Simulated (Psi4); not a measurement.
Single-point calculation of BSiH3OF2 (charge −1)

BSiH3OF2, charge −1, multiplicity 2, computed with MP2/def2-SVP, UHF (Psi4 1.11).

The geometry is that of the parent species in another charge or spin state. The geometry comes from this level: PBE0-D4/def2-TZVP.

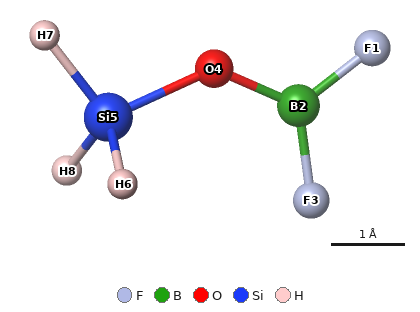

The structure as given in the input (ball-and-stick view, seen at a tilt; atoms are numbered from 1 in the order of the input). Bond lengths as drawn: B–F 1.32 to 1.33 Å, B–O 1.34 Å, H–Si 1.48 Å and O–Si 1.66 Å.

Input file (run.py):
```python
import psi4

psi4.set_memory('1600 MB')
psi4.set_num_threads(1)
psi4.set_output_file('run.log', False)

geom = psi4.geometry("""
-1 2
F      1.644600    -1.936200     1.091800
B      0.585700    -1.261700     0.687700
F     -0.607700    -1.793900     0.922400
O      0.726600    -0.084400     0.064800
Si    -0.345100     1.014900    -0.568200
H     -1.234600     1.517600     0.506100
H      0.469500     2.116500    -1.124900
H     -1.146900     0.370000    -1.635500
symmetry c1
""")

psi4.set_options({
    'basis': 'def2-SVP',
    'reference': 'uhf',
    'puream': True,
    'scf_type': 'df',
    'num_frozen_docc': 9,
    'df_basis_scf': 'cc-pvqz-jkfit',
    'maxiter': 100,
})

e, wfn = psi4.energy('mp2', molecule=geom, return_wfn=True)
print(f'mp2 energy: {e:.10f} Eh')
for k, v in sorted(psi4.core.scalar_variables().items()):
    print(f'{k:45s} {v:18.10f}')
```

Launch command:
```bash
python run.py
```

Log:
```
h
    h
    h

    -----------------------------------------------------------------------

    Memory:     1.5 GiB
    Threads:    1
                ecpint, einsums, f̶o̶r̶t̶e̶, gauxc, gcp, g̶d̶m̶a̶, geometric, g̶p̶u̶_̶d̶f̶c̶c̶,
                i̶n̶t̶e̶g̶r̶a̶t̶o̶r̶x̶x̶, i̶p̶i̶, libefp, m̶d̶i̶, m̶p̶2̶d̶, m̶r̶c̶c̶, ooo,
                o̶p̶e̶n̶f̶e̶r̶m̶i̶o̶n̶p̶s̶i̶4̶, pcmsolver, p̶s̶i̶4̶f̶o̶c̶k̶c̶i̶, p̶s̶i̶x̶a̶s̶,
                p̶y̶e̶i̶n̶s̶u̶m̶s̶, r̶e̶s̶p̶, s̶i̶m̶i̶n̶t̶, s̶n̶s̶m̶p̶2̶,
                v̶2̶r̶d̶m̶_̶c̶a̶s̶s̶c̶f̶

   => Loading Basis Set <=

    Name: DEF2-SVP
    Role: ORBITAL
    Keyword: BASIS

         ---------------------------------------------------------
                                   SCF
                              UHF Reference
                        1 Threads,   1525 MiB Core
         ---------------------------------------------------------

  ==> Geometry <==

    Molecular point group: c1
    Full point group: C1

    Geometry (in Angstrom), charge = -1, multiplicity = 2:

       Center              X                  Y                   Z               Mass
    ------------   -----------------  -----------------  -----------------  -----------------
         F            1.371815510169    -1.377071441122     0.792786491517    18.998403162730
         B            0.312915510169    -0.702571441122     0.388686491517    11.009305360000
         F           -0.880484489831    -1.234771441122     0.623386491517    18.998403162730
         O            0.453815510169     0.474728558878    -0.234213508483    15.994914619570
         SI          -0.617884489831     1.574028558878    -0.867213508483    27.976926534650
         H           -1.507384489831     2.076728558878     0.207086491517     1.007825032230
         H            0.196715510169     2.675628558878    -1.423913508483     1.007825032230
         H           -1.419684489831     0.929128558878    -1.934513508483     1.007825032230

  Running in c1 symmetry.

  Rotational constants: A =      0.30994  B =      0.07559  C =      0.06210 [cm^-1]
  Rotational constants: A =   9291.86173  B =   2266.01546  C =   1861.72472 [MHz]
  Nuclear repulsion =  220.428958488731269

  Charge       = -1
  Multiplicity = 2
  Electrons    = 49
  Nalpha       = 25
  Nbeta        = 24

  ==> Algorithm <==

  SCF Algorithm Type is DF.
  DIIS enabled.
  MOM disabled.
  Fractional occupation disabled.
  Guess Type is SAD.
  Energy threshold   = 1.00e-08
  Density threshold  = 1.00e-08
  Integral threshold = 1.00e-12

  ==> Primary Basis <==

  Basis Set: DEF2-SVP
    Blend: DEF2-SVP
    Number of shells: 41
    Number of basis functions: 89
    Number of Cartesian functions: 94
    Spherical Harmonics?: true
    Max angular momentum: 2

   => Loading Basis Set <=

    Name: CC-PVQZ-JKFIT
    Role: JKFIT
    Keyword: DF_BASIS_SCF

  ==> Integral Setup <==

  DFHelper Memory: AOs need 0.047 GiB; user supplied 1.118 GiB.
  SCF_SUBTYPE=INCORE selected. In-core MEM_DF algorithm will be used.
  Using in-core AOs.

  ==> MemDFJK: Density-Fitted J/K Matrices <==

    J tasked:                   Yes
    K tasked:                   Yes
    wK tasked:                   No
    Memory [MiB]:              1144
    Algorithm:                 Core
    Schwarz Cutoff:           1E-12
    Mask sparsity (%):       5.1004
    Fitting Condition:        1E-10

   => Auxiliary Basis Set <=

  Basis Set: CC-PVQZ-JKFIT
    Blend: CC-PVQZ-JKFIT
    Number of shells: 191
    Number of basis functions: 725
    Number of Cartesian functions: 957
    Spherical Harmonics?: true
    Max angular momentum: 5

  Minimum eigenvalue in the overlap matrix is 1.0675883548E-02.
  Reciprocal condition number of the overlap matrix is 2.3484542110E-03.
    Using symmetric orthogonalization.

  ==> Pre-Iterations <==

  SCF Guess: Superposition of Atomic Densities via on-the-fly atomic UHF (no occupation information).

   -------------------------
    Irrep   Nso     Nmo
   -------------------------
     A         89      89
   -------------------------
    Total      89      89
   -------------------------

  ==> Iterations <==

                           Total Energy        Delta E     RMS |[F,P]|

   @DF-UHF iter SAD:  -587.81063327970378   -5.87811e+02   0.00000e+00
   @DF-UHF iter   1:  -588.73843102401622   -9.27798e-01   6.44390e-03 ADIIS/DIIS
   @DF-UHF iter   2:  -588.83189188170434   -9.34609e-02   4.09866e-03 ADIIS/DIIS
   @DF-UHF iter   3:  -588.87843820727562   -4.65463e-02   4.44388e-04 ADIIS/DIIS
   @DF-UHF iter   4:  -588.87998969462262   -1.55149e-03   2.08616e-04 ADIIS/DIIS
   @DF-UHF iter   5:  -588.88038301181541   -3.93317e-04   7.97138e-05 DIIS
   @DF-UHF iter   6:  -588.88057036532052   -1.87354e-04   4.60949e-05 DIIS
   @DF-UHF iter   7:  -588.88067424019232   -1.03875e-04   2.07703e-05 DIIS
   @DF-UHF iter   8:  -588.88069943995106   -2.51998e-05   8.57567e-06 DIIS
   @DF-UHF iter   9:  -588.88070299393132   -3.55398e-06   4.33328e-06 DIIS
   @DF-UHF iter  10:  -588.88070379362227   -7.99691e-07   2.04865e-06 DIIS
   @DF-UHF iter  11:  -588.88070395838258   -1.64760e-07   1.08740e-06 DIIS
   @DF-UHF iter  12:  -588.88070400853383   -5.01512e-08   6.24080e-07 DIIS
   @DF-UHF iter  13:  -588.88070403448876   -2.59549e-08   3.23181e-07 DIIS
   @DF-UHF iter  14:  -588.88070404170799   -7.21923e-09   1.66467e-07 DIIS
   @DF-UHF iter  15:  -588.88070404336827   -1.66028e-09   9.04342e-08 DIIS
   @DF-UHF iter  16:  -588.88070404370285   -3.34580e-10   3.00206e-08 DIIS
   @DF-UHF iter  17:  -588.88070404373320   -3.03544e-11   1.19775e-08 DIIS
   @DF-UHF iter  18:  -588.88070404373741   -4.20641e-12   6.12332e-09 DIIS
  Energy and wave function converged.

  ==> Post-Iterations <==

   @Spin Contamination Metric:   6.917273340E-03
   @S^2 Expected:                7.500000000E-01
   @S^2 Observed:                7.569172733E-01
   @S   Expected:                5.000000000E-01
   @S   Observed:                5.000000000E-01

    Orbital Energies [Eh]
    ---------------------

    Alpha Occupied:

       1A    -68.555705     2A    -26.147454     3A    -26.139004
       4A    -20.364055     5A     -7.572353     6A     -5.918299
       7A     -4.032459     8A     -4.029179     9A     -4.029158
      10A     -1.462008    11A     -1.427606    12A     -1.162134
      13A     -0.661834    14A     -0.618968    15A     -0.600293
      16A     -0.562538    17A     -0.523187    18A     -0.504321
      19A     -0.494180    20A     -0.431016    21A     -0.376828
      22A     -0.372983    23A     -0.253390    24A     -0.248092
      25A      0.103608

    Alpha Virtual:

      26A      0.354562    27A      0.357837    28A      0.406119
      29A      0.412838    30A      0.438951    31A      0.491228
      32A      0.505768    33A      0.582238    34A      0.595845
      35A      0.675126    36A      0.687811    37A      0.764317
      38A      0.810353    39A      0.874638    40A      0.881410
      41A      0.921621    42A      0.922625    43A      0.952533
      44A      0.999107    45A      1.043546    46A      1.348877
      47A      1.363794    48A      1.383530    49A      1.476381
      50A      1.507766    51A      1.507950    52A      1.516881
      53A      1.597554    54A      1.607370    55A      1.612519
      56A      1.668829    57A      1.769157    58A      1.796508
      59A      1.804547    60A      1.855351    61A      1.860497
      62A      1.882387    63A      2.013753    64A      2.034918
      65A      2.039527    66A      2.079271    67A      2.172231
      68A      2.218695    69A      2.245248    70A      2.284109
      71A      2.400943    72A      2.508724    73A      2.702413
      74A      2.723054    75A      3.235015    76A      3.291475
      77A      3.403773    78A      3.554951    79A      3.576901
      80A      3.589260    81A      3.613382    82A      3.630754
      83A      3.877184    84A      3.888188    85A      3.964036
      86A      4.001093    87A      4.292254    88A      4.422932
      89A      4.468555

    Beta Occupied:

       1A    -68.553913     2A    -26.147104     3A    -26.138534
       4A    -20.358207     5A     -7.572171     6A     -5.915858
       7A     -4.027702     8A     -4.027700     9A     -4.024574
      10A     -1.460716    11A     -1.426214    12A     -1.148316
      13A     -0.659711    14A     -0.615913    15A     -0.594877
      16A     -0.561608    17A     -0.515091    18A     -0.504493
      19A     -0.493487    20A     -0.408826    21A     -0.370152
      22A     -0.357821    23A     -0.251102    24A     -0.247858

    Beta Virtual:

      25A      0.349683    26A      0.362945    27A      0.417905
      28A      0.426381    29A      0.427426    30A      0.451009
      31A      0.499920    32A      0.533218    33A      0.598515
      34A      0.601899    35A      0.679809    36A      0.693527
      37A      0.775265    38A      0.827330    39A      0.879369
      40A      0.904566    41A      0.931759    42A      0.949888
      43A      0.974576    44A      1.010363    45A      1.051411
      46A      1.359200    47A      1.370637    48A      1.395876
      49A      1.479225    50A      1.509584    51A      1.510787
      52A      1.523001    53A      1.601212    54A      1.612484
      55A      1.617654    56A      1.669556    57A      1.770194
      58A      1.797664    59A      1.808428    60A      1.852791
      61A      1.864693    62A      1.889442    63A      2.015738
      64A      2.035981    65A      2.043483    66A      2.082066
      67A      2.181194    68A      2.218484    69A      2.245308
      70A      2.285981    71A      2.402677    72A      2.508474
      73A      2.703212    74A      2.723893    75A      3.238535
      76A      3.294693    77A      3.406980    78A      3.558651
      79A      3.576908    80A      3.589475    81A      3.613812
      82A      3.631360    83A      3.880905    84A      3.888758
      85A      3.964569    86A      4.003754    87A      4.293130
      88A      4.423698    89A      4.469070

    Final Occupation by Irrep:
              A
    DOCC [    24 ]
    SOCC [     1 ]
    NA   [    25 ]
    NB   [    24 ]

  @DF-UHF Final Energy:  -588.88070404373741

   => Energetics <=

    Nuclear Repulsion Energy =            220.4289584887312685
    One-Electron Energy =               -1265.8539411720823864
    Two-Electron Energy =                 456.5442786396137080
    Total Energy =                       -588.8807040437374098

  UHF NO Occupations:
  HONO-2 :   23  A 1.9994852
  HONO-1 :   24  A 1.9976519
  HONO-0 :   25  A 1.0000000
  LUNO+0 :   26  A 0.0023481
  LUNO+1 :   27  A 0.0005148
  LUNO+2 :   28  A 0.0004639
  LUNO+3 :   29  A 0.0000715

Computation Completed

Properties will be evaluated at   0.000000,   0.000000,   0.000000 [a0]

Properties computed using the SCF density matrix

 Multipole Moments:

 ------------------------------------------------------------------------------------
     Multipole            Electronic (a.u.)      Nuclear  (a.u.)        Total (a.u.)
 ------------------------------------------------------------------------------------

 L = 1.  Multiply by 2.5417464519 to convert [e a0] to [Debye]
 Dipole X            :          4.1828386           -3.3328259            0.8500127
 Dipole Y            :        -10.5952272            8.4967204           -2.0985068
 Dipole Z            :          5.8382180           -4.6809431            1.1572749
 Magnitude           :                                                    2.5427421

 ------------------------------------------------------------------------------------

	total time  =          3 seconds =       0.05 minutes

  //>>>>>>>>>>>>>>>>>>>>>>>>>>>>>>>>>>>//
  //               DFMP2               //
  //<<<<<<<<<<<<<<<<<<<<<<<<<<<<<<<<<<<//

   => Loading Basis Set <=

    Name: (DEF2-SVP AUX)
    Role: RIFIT
    Keyword: DF_BASIS_MP2

	 --------------------------------------------------------
	                          DF-MP2
	      2nd-Order Density-Fitted Moller-Plesset Theory
	              UMP2 Wavefunction,   1 Threads

	 --------------------------------------------------------

	 --------------------------------------------------------
	                 NBF =    89, NAUX =   296
	 --------------------------------------------------------
	   CLASS    FOCC     OCC    AOCC    AVIR     VIR    FVIR
	   ALPHA       9      25      16      64      64       0
	    BETA       9      24      15      65      65       0
	 --------------------------------------------------------

	-----------------------------------------------------------
	 ==================> DF-MP2 Energies <====================
	-----------------------------------------------------------
	 Reference Energy          =    -588.8807040437374098 [Eh]
	 Singles Energy            =      -0.0000000000000000 [Eh]
	 Same-Spin Energy          =      -0.1959224823097848 [Eh]
	 Opposite-Spin Energy      =      -0.5441651841921135 [Eh]
	 Correlation Energy        =      -0.7400876665018983 [Eh]
	 Total Energy              =    -589.6207917102393594 [Eh]
	-----------------------------------------------------------
	 ================> DF-SCS-MP2 Energies <==================
	-----------------------------------------------------------
	 SCS Same-Spin Scale       =       0.3333333333333333 [-]
	 SCS Opposite-Spin Scale   =       1.2000000000000000 [-]
	 SCS Same-Spin Energy      =      -0.0653074941032616 [Eh]
	 SCS Opposite-Spin Energy  =      -0.6529982210305362 [Eh]
	 SCS Correlation Energy    =      -0.7183057151337977 [Eh]
	 SCS Total Energy          =    -589.5990097588712615 [Eh]
	-----------------------------------------------------------

	total time  =          0 seconds =       0.00 minutes
```

Standard output:
```
mp2 energy: -589.6207917102 Eh
CURRENT CORRELATION ENERGY                         -0.7400876665
CURRENT ENERGY                                   -589.6207917102
CURRENT REFERENCE ENERGY                         -588.8807040437
CUSTOM SCS-MP2 CORRELATION ENERGY                  -0.7183057151
CUSTOM SCS-MP2 TOTAL ENERGY                      -589.5990097589
DD SOLVATION ENERGY                                 0.0000000000
HF KINETIC ENERGY                                 588.5775605602
HF POTENTIAL ENERGY                             -1177.4582646040
HF TOTAL ENERGY                                  -588.8807040437
HF VIRIAL RATIO                                     2.0005150442
MP2 CORRELATION ENERGY                             -0.7400876665
MP2 DOUBLES ENERGY                                 -0.7400876665
MP2 OPPOSITE-SPIN CORRELATION ENERGY               -0.5441651842
MP2 SAME-SPIN CORRELATION ENERGY                   -0.1959224823
MP2 SINGLES ENERGY                                 -0.0000000000
MP2 TOTAL ENERGY                                 -589.6207917102
NUCLEAR REPULSION ENERGY                          220.4289584887
ONE-ELECTRON ENERGY                             -1265.8539411721
PCM POLARIZATION ENERGY                             0.0000000000
PE ENERGY                                           0.0000000000
SCF ITERATION ENERGY                             -588.8807040437
SCF ITERATIONS                                     18.0000000000
SCF TOTAL ENERGY                                 -588.8807040437
SCS-MP2 CORRELATION ENERGY                         -0.7183057151
SCS-MP2 TOTAL ENERGY                             -589.5990097589
TWO-ELECTRON ENERGY                               456.5442786396
```

Key numbers:

```csv
quantity,value
outcome,converged
total energy,−589.620792 hartree
SCF energy,−588.880704 hartree
MP2 energy,−589.620792 hartree
correlation energy,−0.740088 hartree
basis functions,89
⟨S²⟩,0.757
hardware,"1 thread of AMD EPYC (Zen 3), 24 GiB of memory available, shared host"
wall time,4.5 s
peak memory,0.25 GiB
```

Notes:

Further notes kept with the run: unbound anion.
